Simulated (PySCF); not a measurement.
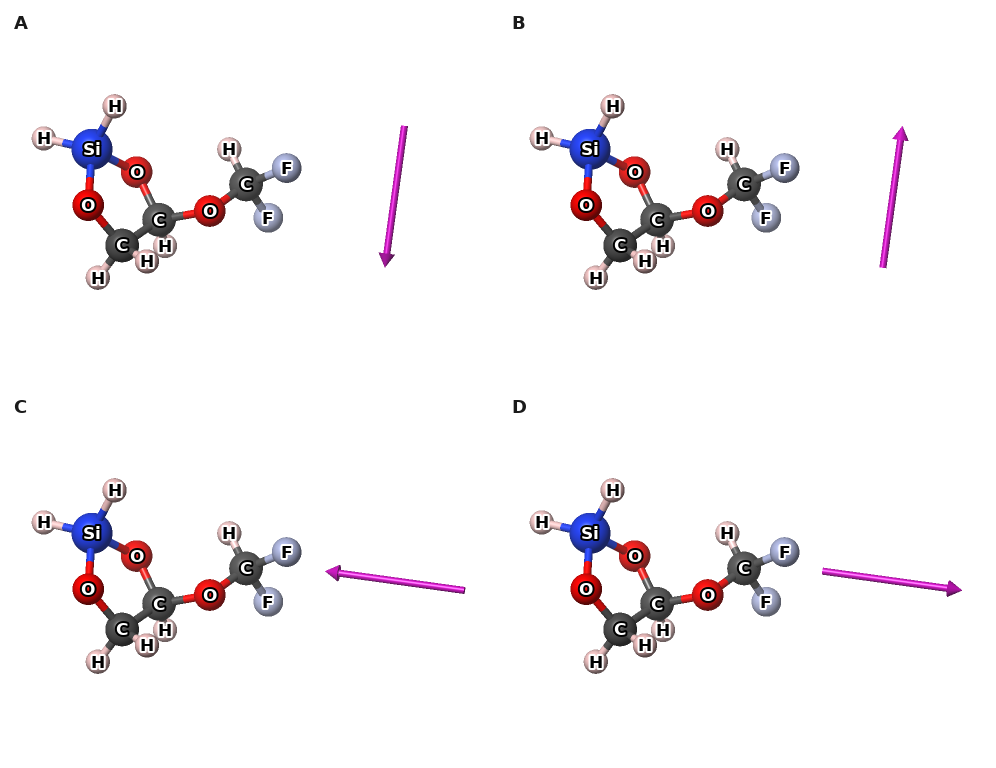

The same molecule four times, each with an arrow. The geometry was computed by an optimisation with GFN2-xTB. No frequency run is at hand to confirm it as a minimum. Level of theory: B3LYP/def2-SVPD, gas phase (PySCF 2.14.0).

**Which arrow points along the dipole moment, from the negative to the positive end?**

C. The dipole moment is 2.81 D.

The geometry is semi-empirical. Around Si such bond lengths and angles can be off by a tenth of an ångström or more and by several degrees, and values that hang on the shape move with them.

Time and hardware: the TDDFT B3LYP/def2-SVPD run behind this (15 atoms in its input) took 56 s (wall time) on one thread (processor not recorded).
